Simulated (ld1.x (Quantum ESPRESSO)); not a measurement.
# Pseudopotential generation for Nb: TM, PBE

Aim: build the potential from the settings below, then test how well it stands in for the atom: other configurations, scattering, ghost states and the plane-wave cutoff that it needs.

The numbers are computed with ld1.x (Quantum ESPRESSO) 7.5 (PBE, scalar-relativistic, spin-unpolarised reference atom).

## 1. Settings

Typed settings, in words:

```json
{
 "element": "niobium (Nb, Z = 41)",
 "type": "norm-conserving Troullier–Martins (Kleinman–Bylander form)",
 "frozen core": "[Kr]",
 "valence charge": "5",
 "reference configuration": "4d3 5s0 5p0 (charge +2)",
 "partial waves": "5s (bound, empty): rc 2.90 bohr; 4d (bound): rc 2.55 bohr; 5p (bound, empty): rc 2.65 bohr",
 "local potential": "the p channel",
 "core correction": "Bessel-smoothed model core inside 1.90 bohr"
}
```

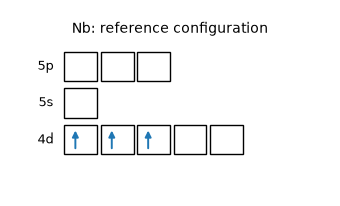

The outer shells as boxes. The arrows follow Hund's rule for the drawing; the calculation itself is spin-unpolarised.

## 2. Generation

Nb.in

```
 &input
   title='Nb', zed=41., rel=1, dft='PBE', iswitch=3,
   config='[Kr] 4d3 5s0 5p0',
   nld=3, rlderiv=3.15, eminld=-3.0, emaxld=5.0, deld=0.02
 /
 &inputp
   pseudotype=2, tm=.true., lloc=1,
   nlcc=.true., new_core_ps=.true., rcore=1.90,
   file_pseudopw='Nb.UPF', file_wfcaegen='ae.wfc', file_wfcncgen='nc.wfc', file_beta='beta', file_chi='chi'
 /
3
5S  1  0   0.00   0.00  2.90  2.90  0.0
4D  3  2   3.00   0.00  2.55  2.55  0.0
5P  2  1   0.00   0.00  2.65  2.65  0.0
 &test
   configts(1)='4d3 5s0 5p0'
 /
```

The run is started by

```bash
$ ld1.x < Nb.in > Nb.out
```

Output in Nb.out (without the banner and most projector matrices):

```text
     Program LD1 v.7.5
     --------------------------- All-electron run ----------------------------

     Nb
     scalar relativistic calculation

     atomic number is 41.00
     dft =PBE   lsd =0 sic =0 latt =0  beta=0.20 tr2=1.0E-14
     Exchange-correlation= PBE
                           (   1   4   3   4   0   0   0)
     mesh =1227 r(mesh) = 100.62774 a.u. xmin = -7.00 dx = 0.01250
     1 Ry =  13.60569312 eV, c = 137.03599908

     n l     nl                  e(Ry)          e(Ha)          e(eV)
     1 0     1S 1( 2.00)     -1383.7084      -691.8542    -18826.3118
     2 0     2S 1( 2.00)      -194.6677       -97.3338     -2648.5887
     2 1     2P 1( 6.00)      -173.9578       -86.9789     -2366.8161
     3 0     3S 1( 2.00)       -33.5640       -16.7820      -456.6618
     3 1     3P 1( 6.00)       -26.7939       -13.3970      -364.5499
     4 0     4S 1( 2.00)        -5.5780        -2.7890       -75.8931
     4 1     4P 1( 6.00)        -3.8126        -1.9063       -51.8731
     3 2     3D 1(10.00)       -15.7289        -7.8645      -214.0029
     4 2     4D 1( 3.00)        -1.4038        -0.7019       -19.0996
     5 0     5S 1( 0.00)        -1.2436        -0.6218       -16.9204
     5 1     5P 1( 0.00)        -0.8981        -0.4491       -12.2199

     final scf error:  3.6E-15 reached in  26 iterations

     Etot =   -7637.709395 Ry,   -3818.854697 Ha, -103916.330191 eV

     Ekin =    7864.152415 Ry,    3932.076207 Ha,  106997.244425 eV
     Encl =  -18350.866649 Ry,   -9175.433324 Ha, -249676.260162 eV
     Eh   =    3085.436603 Ry,    1542.718302 Ha,   41979.503573 eV
     Exc  =    -236.431764 Ry,    -118.215882 Ha,   -3216.818027 eV

     normalization and overlap integrals

     s(1S/1S) =  1.000000  <r> =   0.0361  <r2> =    0.0018  r(max) =   0.0235
     s(2S/2S) =  1.000000  <r> =   0.1580  <r2> =    0.0294  r(max) =   0.1335
     s(2P/2P) =  1.000000  <r> =   0.1377  <r2> =    0.0232  r(max) =   0.1066
     s(3S/3S) =  1.000000  <r> =   0.4432  <r2> =    0.2251  r(max) =   0.3961
     s(3P/3P) =  1.000000  <r> =   0.4458  <r2> =    0.2314  r(max) =   0.3912
     s(4S/4S) =  1.000000  <r> =   1.1550  <r2> =    1.5118  r(max) =   1.0371
     s(4P/4P) =  1.000000  <r> =   1.2908  <r2> =    1.9080  r(max) =   1.1179
     s(3D/3D) =  1.000000  <r> =   0.4330  <r2> =    0.2261  r(max) =   0.3325
     s(4D/4D) =  1.000000  <r> =   1.8538  <r2> =    4.0986  r(max) =   1.4354
     s(5S/5S) =  1.000000  <r> =   3.0559  <r2> =   10.4811  r(max) =   2.7154
     s(5P/5P) =  1.000000  <r> =   3.6585  <r2> =   15.0321  r(max) =   3.2754

     ------------------------ End of All-electron run ------------------------

     --------------------- Generating NC pseudopotential ---------------------

      Generating local pot.: lloc=1, matching radius rcloc =   2.6500

      Computing core charge for nlcc:

       r > 1.91 : true rho core
      Core charge pseudized with two Bessel functions
      Integrated core pseudo-charge :   9.67

      Wfc   5S  rcut= 2.890  Using Troullier-Martins method

      Wfc   4D  rcut= 2.551  Using Troullier-Martins method

     ------------------- End of pseudopotential generation -------------------

     [... the all-electron block is printed once more ...]


     Computing logarithmic derivative in   3.13521
     Computing logarithmic derivative in   3.13521
     Computing the partial wave expansion
     R is outside the sphere for l=    0 j= 0.00
       no projector for channel:   1
     R is outside the sphere for l=    2 j= 0.00

     ---------------------- Testing the pseudopotential ----------------------

     Nb
     scalar relativistic calculation

     atomic number is 41.00   valence charge is  5.00
     dft =PBE   lsd =0 sic =0 latt =0  beta=0.20 tr2=1.0E-14
     mesh =1227 r(mesh) = 100.62774 xmin = -7.00 dx = 0.01250

     n l     nl             e AE (Ry)        e PS (Ry)    De AE-PS (Ry)
     3 2     4D   1( 3.00)       -1.40379       -1.40379        0.00000
     1 0     5S   1( 0.00)       -1.24362       -1.24362        0.00000
     2 1     5P   1( 0.00)       -0.89815       -0.89815       -0.00000

     eps = 3.4E-16  iter =  4

     Etot =   -7637.709395 Ry,   -3818.854697 Ha, -103916.330191 eV
     Etotps =   -20.890752 Ry,     -10.445376 Ha,    -284.233166 eV

     Ekin =      10.647048 Ry,       5.323524 Ha,     144.860473 eV
     Encl =     -10.327183 Ry,      -5.163592 Ha,    -140.508489 eV
     Ehrt =       4.357655 Ry,       2.178827 Ha,      59.288913 eV
     Ecxc =     -15.732813 Ry,      -7.866407 Ha,    -214.055828 eV
     (Ecc =     -12.498829 Ry,      -6.249414 Ha,    -170.055226 eV)
     Epseu=      -9.835459 Ry,      -4.917729 Ha,    -133.818234 eV

     ---------------------- End of pseudopotential test ----------------------
```

It took 1.1 s on 1 thread of Neoverse-V2, shared host. (Generation and the later configuration tests together.)

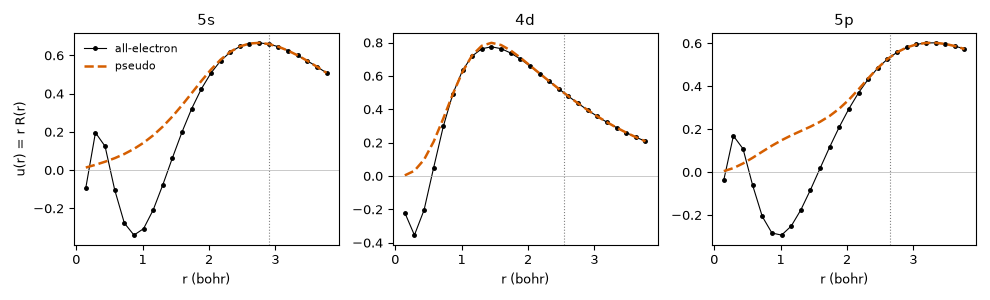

All-electron and pseudo partial waves (5s, 4d, 5p), with the matching radii dotted. The curves join 26 sampled radii, too few to resolve the innermost nodes.

## 3. Testing the new file in other configurations

Nb.test.in

```
 &input
   title='Nb', zed=41., rel=1, dft='PBE', iswitch=2,
   config='[Kr] 4d3 5s0 5p0'
 /
 &test
   file_pseudo='Nb.UPF', nconf=8,
   configts(1)='4d3 5s0 5p0',
   configts(2)='4d4 5s1 5p0',
   configts(3)='4d4 5s0 5p0',
   configts(4)='4d2 5s0 5p0',
   configts(5)='4d3 5s2 5p0',
   configts(6)='4d4 5s0 5p1',
   configts(7)='4d5 5s0 5p0',
   configts(8)='4d4 5s0.5 5p0'
 /
```

The run is started by

```bash
$ ld1.x < Nb.test.in > Nb.test.out
```

Nb.test.out, the pseudopotential blocks:

```text
     ---------------------- Testing the pseudopotential ----------------------

     Nb
     scalar relativistic calculation

     atomic number is 41.00   valence charge is  5.00
     dft =PBE   lsd =0 sic =0 latt =0  beta=0.20 tr2=1.0E-14
     mesh =1227 r(mesh) = 100.62774 xmin = -7.00 dx = 0.01250

     n l     nl             e AE (Ry)        e PS (Ry)    De AE-PS (Ry)
     3 2     4D   1( 3.00)       -1.40379       -1.40379        0.00000
     1 0     5S   1( 0.00)       -1.24362       -1.24362        0.00000
     2 1     5P   1( 0.00)       -0.89815       -0.89815       -0.00000

     eps = 2.7E-16  iter =  4

     Etot =   -7637.709395 Ry,   -3818.854697 Ha, -103916.330190 eV
     Etotps =   -20.890752 Ry,     -10.445376 Ha,    -284.233166 eV

     Ekin =      10.647048 Ry,       5.323524 Ha,     144.860473 eV
     Encl =     -10.327183 Ry,      -5.163592 Ha,    -140.508489 eV
     Ehrt =       4.357655 Ry,       2.178827 Ha,      59.288913 eV
     Ecxc =     -15.732813 Ry,      -7.866407 Ha,    -214.055828 eV
     (Ecc =     -12.498829 Ry,      -6.249414 Ha,    -170.055226 eV)
     Epseu=      -9.835459 Ry,      -4.917729 Ha,    -133.818234 eV

     ---------------------- End of pseudopotential test ----------------------

     ---------------------- Testing the pseudopotential ----------------------

     Nb
     scalar relativistic calculation

     atomic number is 41.00   valence charge is  5.00
     dft =PBE   lsd =0 sic =0 latt =0  beta=0.20 tr2=1.0E-14
     mesh =1227 r(mesh) = 100.62774 xmin = -7.00 dx = 0.01250

     n l     nl             e AE (Ry)        e PS (Ry)    De AE-PS (Ry)
     3 2     4D   1( 4.00)       -0.22345       -0.21023       -0.01322  !
     1 0     5S   1( 1.00)       -0.29265       -0.29291        0.00026
     2 1     5P   1( 0.00)       -0.08164       -0.08630        0.00466

     eps = 2.3E-15  iter = 11

     Etot =   -7639.229153 Ry,   -3819.614576 Ha, -103937.007546 eV
     Etotps =   -22.398107 Ry,     -11.199053 Ha,    -304.741768 eV
     dEtot_ae =      -1.519758 Ry
     dEtot_ps =      -1.507354 Ry,   Delta E=      -0.012403 Ry

     Ekin =      11.832810 Ry,       5.916405 Ha,     160.993579 eV
     Encl =     -15.894523 Ry,      -7.947261 Ha,    -216.256000 eV
     Ehrt =       9.142250 Ry,       4.571125 Ha,     124.386647 eV
     Ecxc =     -16.693023 Ry,      -8.346511 Ha,    -227.120142 eV
     (Ecc =     -12.498829 Ry,      -6.249414 Ha,    -170.055226 eV)
     Epseu=     -10.785621 Ry,      -5.392811 Ha,    -146.745852 eV

     ---------------------- End of pseudopotential test ----------------------

     ---------------------- Testing the pseudopotential ----------------------

     Nb
     scalar relativistic calculation

     atomic number is 41.00   valence charge is  5.00
     dft =PBE   lsd =0 sic =0 latt =0  beta=0.20 tr2=1.0E-14
     mesh =1227 r(mesh) = 100.62774 xmin = -7.00 dx = 0.01250

     n l     nl             e AE (Ry)        e PS (Ry)    De AE-PS (Ry)
     3 2     4D   1( 4.00)       -0.68415       -0.66487       -0.01928  !
     1 0     5S   1( 0.00)       -0.69244       -0.69150       -0.00094
     2 1     5P   1( 0.00)       -0.42277       -0.42679        0.00402

     eps = 6.4E-15  iter = 14

     Etot =   -7638.741336 Ry,   -3819.370668 Ha, -103930.370459 eV
     Etotps =   -21.910655 Ry,     -10.955327 Ha,    -298.109643 eV
     dEtot_ae =      -1.031941 Ry
     dEtot_ps =      -1.019902 Ry,   Delta E=      -0.012038 Ry

     Ekin =      12.453741 Ry,       6.226870 Ha,     169.441775 eV
     Encl =     -13.426260 Ry,      -6.713130 Ha,    -182.673568 eV
     Ehrt =       7.032669 Ry,       3.516334 Ha,      95.684330 eV
     Ecxc =     -16.469306 Ry,      -8.234653 Ha,    -224.076326 eV
     (Ecc =     -12.498829 Ry,      -6.249414 Ha,    -170.055226 eV)
     Epseu=     -11.501498 Ry,      -5.750749 Ha,    -156.485855 eV

     ---------------------- End of pseudopotential test ----------------------

     ---------------------- Testing the pseudopotential ----------------------

     Nb
     scalar relativistic calculation

     atomic number is 41.00   valence charge is  5.00
     dft =PBE   lsd =0 sic =0 latt =0  beta=0.20 tr2=1.0E-14
     mesh =1227 r(mesh) = 100.62774 xmin = -7.00 dx = 0.01250

     n l     nl             e AE (Ry)        e PS (Ry)    De AE-PS (Ry)
     3 2     4D   1( 2.00)       -2.24874       -2.28662        0.03788  !
     1 0     5S   1( 0.00)       -1.87832       -1.88255        0.00424
     2 1     5P   1( 0.00)       -1.46106       -1.47174        0.01067  !

     eps = 1.2E-15  iter =  7

     Etot =   -7635.892190 Ry,   -3817.946095 Ha, -103891.605858 eV
     Etotps =   -19.055283 Ry,      -9.527641 Ha,    -259.260327 eV
     dEtot_ae =       1.817205 Ry
     dEtot_ps =       1.835470 Ry,   Delta E=      -0.018265 Ry

     Ekin =       7.841703 Ry,       3.920851 Ha,     106.691798 eV
     Encl =      -7.006094 Ry,      -3.503047 Ha,     -95.322764 eV
     Ehrt =       2.070393 Ry,       1.035197 Ha,      28.169138 eV
     Ecxc =     -14.774173 Ry,      -7.387086 Ha,    -201.012861 eV
     (Ecc =     -12.498829 Ry,      -6.249414 Ha,    -170.055226 eV)
     Epseu=      -7.187112 Ry,      -3.593556 Ha,     -97.785638 eV

     ---------------------- End of pseudopotential test ----------------------

     ---------------------- Testing the pseudopotential ----------------------

     Nb
     scalar relativistic calculation

     atomic number is 41.00   valence charge is  5.00
     dft =PBE   lsd =0 sic =0 latt =0  beta=0.20 tr2=1.0E-14
     mesh =1227 r(mesh) = 100.62774 xmin = -7.00 dx = 0.01250

     n l     nl             e AE (Ry)        e PS (Ry)    De AE-PS (Ry)
     3 2     4D   1( 3.00)       -0.34067       -0.33752       -0.00315
     1 0     5S   1( 2.00)       -0.34423       -0.34118       -0.00305
     2 1     5P   1( 0.00)       -0.10730       -0.10796        0.00066

     eps = 3.7E-15  iter =  9

     Etot =   -7639.267089 Ry,   -3819.633544 Ha, -103937.523696 eV
     Etotps =   -22.444069 Ry,     -11.222035 Ha,    -305.367117 eV
     dEtot_ae =      -1.557694 Ry
     dEtot_ps =      -1.553317 Ry,   Delta E=      -0.004377 Ry

     Ekin =      10.059083 Ry,       5.029541 Ha,     136.860796 eV
     Encl =     -15.678382 Ry,      -7.839191 Ha,    -213.315253 eV
     Ehrt =       8.633756 Ry,       4.316878 Ha,     117.468238 eV
     Ecxc =     -16.391189 Ry,      -8.195595 Ha,    -223.013489 eV
     (Ecc =     -12.498829 Ry,      -6.249414 Ha,    -170.055226 eV)
     Epseu=      -9.067337 Ry,      -4.533669 Ha,    -123.367410 eV

     ---------------------- End of pseudopotential test ----------------------

     ---------------------- Testing the pseudopotential ----------------------

     Nb
     scalar relativistic calculation

     atomic number is 41.00   valence charge is  5.00
     dft =PBE   lsd =0 sic =0 latt =0  beta=0.20 tr2=1.0E-14
     mesh =1227 r(mesh) = 100.62774 xmin = -7.00 dx = 0.01250

     n l     nl             e AE (Ry)        e PS (Ry)    De AE-PS (Ry)
     3 2     4D   1( 4.00)       -0.30687       -0.29209       -0.01478  !
     1 0     5S   1( 0.00)       -0.35182       -0.35078       -0.00104
     2 1     5P   1( 1.00)       -0.12887       -0.13177        0.00290

     eps = 3.4E-15  iter = 16

     Etot =   -7639.012213 Ry,   -3819.506106 Ha, -103934.055931 eV
     Etotps =   -22.185312 Ry,     -11.092656 Ha,    -301.846542 eV
     dEtot_ae =      -1.302818 Ry
     dEtot_ps =      -1.294559 Ry,   Delta E=      -0.008259 Ry

     Ekin =      12.268361 Ry,       6.134180 Ha,     166.919552 eV
     Encl =     -15.456328 Ry,      -7.728164 Ha,    -210.294056 eV
     Ehrt =       8.732915 Ry,       4.366458 Ha,     118.817364 eV
     Ecxc =     -16.623448 Ry,      -8.311724 Ha,    -226.173534 eV
     (Ecc =     -12.498829 Ry,      -6.249414 Ha,    -170.055226 eV)
     Epseu=     -11.106811 Ry,      -5.553406 Ha,    -151.115868 eV

     ---------------------- End of pseudopotential test ----------------------

     ---------------------- Testing the pseudopotential ----------------------

     Nb
     scalar relativistic calculation

     atomic number is 41.00   valence charge is  5.00
     dft =PBE   lsd =0 sic =0 latt =0  beta=0.20 tr2=1.0E-14
     mesh =1227 r(mesh) = 100.62774 xmin = -7.00 dx = 0.01250

     n l     nl             e AE (Ry)        e PS (Ry)    De AE-PS (Ry)
     3 2     4D   1( 5.00)       -0.14045       -0.13169       -0.00876  !
     1 0     5S   1( 0.00)       -0.25480       -0.26270        0.00790  !
     2 1     5P   1( 0.00)       -0.06511       -0.07548        0.01037  !

     eps = 3.6E-15  iter = 11

     Etot =   -7639.135845 Ry,   -3819.567922 Ha, -103935.738028 eV
     Etotps =   -22.289018 Ry,     -11.144509 Ha,    -303.257545 eV
     dEtot_ae =      -1.426450 Ry
     dEtot_ps =      -1.398266 Ry,   Delta E=      -0.028184 Ry

     Ekin =      13.162327 Ry,       6.581163 Ha,     179.082578 eV
     Encl =     -16.009186 Ry,      -8.004593 Ha,    -217.816074 eV
     Ehrt =       9.506924 Ry,       4.753462 Ha,     129.348293 eV
     Ecxc =     -16.901329 Ry,      -8.450665 Ha,    -229.954301 eV
     (Ecc =     -12.498829 Ry,      -6.249414 Ha,    -170.055226 eV)
     Epseu=     -12.047754 Ry,      -6.023877 Ha,    -163.918042 eV

     ---------------------- End of pseudopotential test ----------------------

     ---------------------- Testing the pseudopotential ----------------------

     Nb
     scalar relativistic calculation

     atomic number is 41.00   valence charge is  5.00
     dft =PBE   lsd =0 sic =0 latt =0  beta=0.20 tr2=1.0E-14
     mesh =1227 r(mesh) = 100.62774 xmin = -7.00 dx = 0.01250

     n l     nl             e AE (Ry)        e PS (Ry)    De AE-PS (Ry)
     3 2     4D   1( 4.00)       -0.44328       -0.42660       -0.01668  !
     1 0     5S   1( 0.50)       -0.48563       -0.48511       -0.00053
     2 1     5P   1( 0.00)       -0.24426       -0.24879        0.00453

     eps = 1.2E-15  iter = 14

     Etot =   -7639.035245 Ry,   -3819.517623 Ha, -103934.369304 eV
     Etotps =   -22.204234 Ry,     -11.102117 Ha,    -302.103992 eV
     dEtot_ae =      -1.325850 Ry
     dEtot_ps =      -1.313482 Ry,   Delta E=      -0.012369 Ry

     Ekin =      12.146300 Ry,       6.073150 Ha,     165.258833 eV
     Encl =     -14.708596 Ry,      -7.354298 Ha,    -200.120638 eV
     Ehrt =       8.084267 Ry,       4.042133 Ha,     109.992053 eV
     Ecxc =     -16.585991 Ry,      -8.292995 Ha,    -225.663899 eV
     (Ecc =     -12.498829 Ry,      -6.249414 Ha,    -170.055226 eV)
     Epseu=     -11.140215 Ry,      -5.570107 Ha,    -151.570343 eV

     ---------------------- End of pseudopotential test ----------------------
```

The tests as a table, with energies relative to 4d3 5s0 5p0.

| valence configuration | charge | ΔE all-electron (eV) | error AE − PS (meV) |
| --- | --- | --- | --- |
| 4d4 5s1 5p0 | 0 | -20.677 | -169 |
| 4d4 5s0 5p0 | +1 | -14.040 | -164 |
| 4d2 5s0 5p0 | +3 | 24.724 | -249 |
| 4d3 5s2 5p0 | 0 | -21.194 | -60 |
| 4d4 5s0 5p1 | 0 | -17.726 | -112 |
| 4d5 5s0 5p0 | 0 | -19.408 | -383 |
| 4d4 5s0.5 5p0 | +0.5 | -18.039 | -168 |

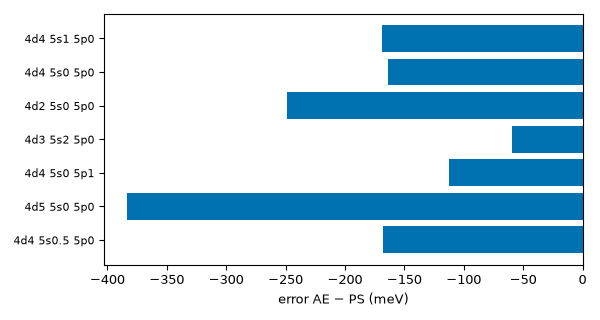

Error of the potential in each test configuration.

## 4. Scattering by logarithmic derivatives

Taken from the files of the generation run. The phase is arctan(r·u′/u) with u = r·R, unwrapped, with energies in Ry. A pole is an energy at which the radial function vanishes at the test radius. The pseudo phase is shifted by a multiple of π to meet the all-electron one at the reference energy. Levels narrower than the energy grid can be missing from the poles. The last column is the largest difference on the grid between −1 and +1 Ry.

```tsv
channel	radius (bohr)	reference (Ry)	poles AE	poles PS	window around the reference with phases within 0.05 rad (Ry)	largest difference near zero (rad)
s	3.13	-1.24	0.13	0.22	below 1.6	0.021
p	3.13	-0.90	1.07	0.49, 3.47	below -0.1	0.154
d	3.13	-1.40	-1.18, 2.87	-1.17, 4.90	below -0.5	1.388
```

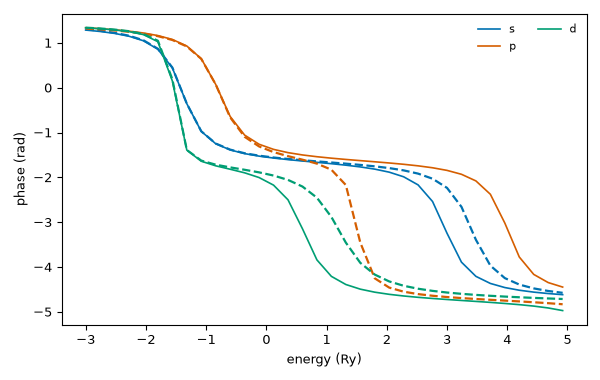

All-electron (solid) and pseudo (dashed) phases against energy.

## 5. Plane-wave convergence, by spherical Bessel functions

A separate test, outside the generator: the pseudo-atom's Hamiltonian at the reference potential is diagonalised in spherical Bessel functions j_l(qr) that vanish at 20 bohr, with q² up to the cutoff.

All-electron valence levels (Ry): 5s -1.2436, 4d -1.4038, 5p -0.8982. The lowest levels of each channel (Ry) by cutoff; the last column sums, over occupied levels, occupation times the distance from the level at 400 Ry. A positive value at high cutoff is not a bound level.

```csv
cutoff (Ry),s #1,s #2,d #1,p #1,f #1,Σ f·Δε (mRy)
8,-3.3988,-1.2400,-0.8641,-0.8854,-0.2984,1619.1
10,-3.4962,-1.2416,-1.0091,-0.8895,-0.2985,1184.0
12,-3.5059,-1.2429,-1.1562,-0.8941,-0.2985,742.8
15,-3.5088,-1.2434,-1.2680,-0.8974,-0.2985,407.3
18,-3.5231,-1.2435,-1.3604,-0.8977,-0.2985,130.0
25,-3.5275,-1.2436,-1.3984,-0.8980,-0.2986,16.2
30,-3.5289,-1.2436,-1.4032,-0.8981,-0.2986,1.8
35,-3.5304,-1.2436,-1.4037,-0.8981,-0.2986,0.2
40,-3.5305,-1.2436,-1.4037,-0.8981,-0.2986,0.2
45,-3.5310,-1.2436,-1.4037,-0.8981,-0.2986,0.2
400,-3.5322,-1.2436,-1.4038,-0.8982,-0.2986,0.0
```

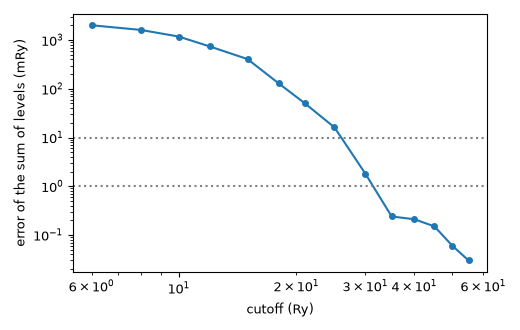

Occupation-weighted error of the valence levels against the cutoff; the dotted lines mark 10 and 1 mRy.

The sum stays within 10 mRy from 30 Ry and within 1 mRy from 35 Ry. The sum leaves out empty levels, which can need more. Ghost test: ghost state, bound below the all-electron valence or empty levels of the same l: s at -48.1 eV.

## 6. Summary of results

| quantity | value |
| --- | --- |
| cutoffs for 10 and 1 mRy, occupied levels | 30 Ry and 35 Ry |
| bound ghosts | s at -48.06 eV |
| largest test error (AE − PS) | -383 meV, for 4d5 5s0 5p0 |
| largest phase difference near zero energy, channels read | 1.388 rad |

What this shows: It has a bound ghost (s), a state that the atom doesn't have, and that rules the file out. By total energies transferability is poor: the largest error is 383 meV on 19.4 eV, for 4d5 5s0 5p0. By its cutoff, 30 Ry for the looser tolerance, it is soft on the atom at that tolerance. Of the channels read, d scatters worst near zero energy, by up to 1.39 rad.
